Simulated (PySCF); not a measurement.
The calculation's input:

```
{"job": {"kind": "nmr", "xc": "PBE0", "basis": "pcSseg-1", "pop": false}, "charge": 0, "multiplicity": 1}
C      2.348200    -0.860300    -0.269600
Si     1.328800    -0.042500     1.038200
Si    -0.569100     1.210800     0.336200
N     -0.212400     1.681700    -1.276500
O     -1.694600     0.040800     0.454200
Si    -2.537800    -1.188500    -0.108200
H      2.356100    -1.950200    -0.245200
H      1.927000    -0.539000    -1.232600
H      3.408600    -0.563600    -0.452000
H      0.742100    -1.176900     1.944500
H      2.183200     0.857900     1.885000
H     -1.086100     2.195200     1.249400
H     -0.825000     1.607000    -2.064900
H      0.280700     2.583000    -1.453000
H     -1.730300    -2.382500     0.147500
H     -2.628900    -0.995900    -1.594400
H     -3.842500    -1.012500     0.494400
```

Run with:

```sh
OMP_NUM_THREADS=1 python probes_run.py task.json out
```

Geometry: GFN2-xTB, MD frame at 250 fs, 300 K.

Level of theory: PBE0/pcSseg-1, SCF density, gas phase, non-relativistic in PySCF.

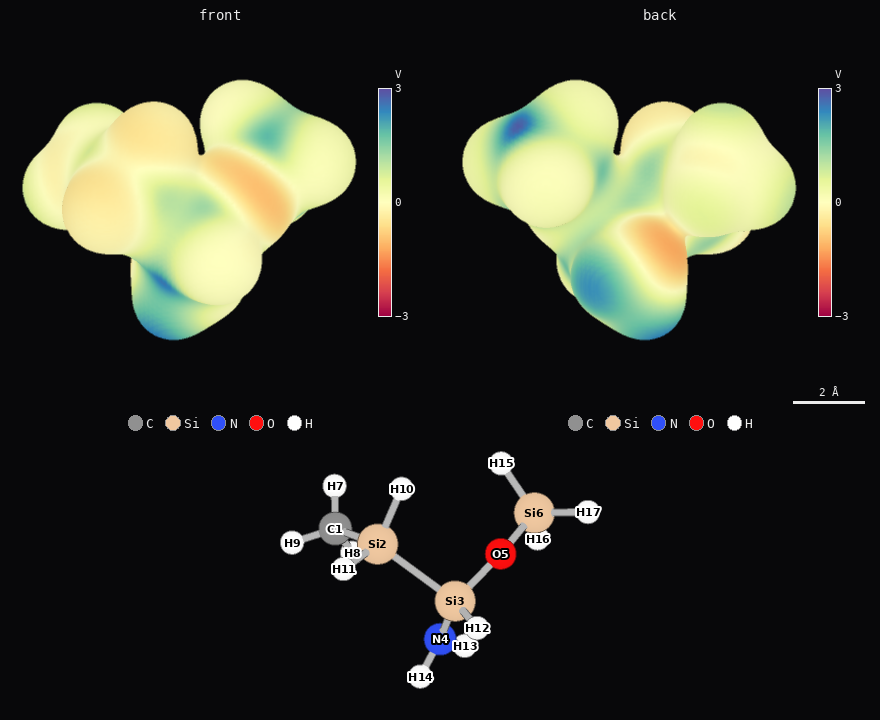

CH11NOSi3. The molecular electrostatic potential painted on the density surface at 0.004 e/bohr³, seen from the front and from behind; the colour scale runs from red (negative) to blue (positive). The bare structure is drawn below in the same view.

Describe the electrostatic potential map.

The most negative region (about −1.1 V) lies over N4, the most positive (about +2.5 V) over Si3 and Si6. N4 is a likely acceptor of a hydrogen bond.

The PBE0/pcSseg-1 NMR shielding run behind this (17 atoms in its input) took 95 s (wall time) on one thread (processor not recorded).
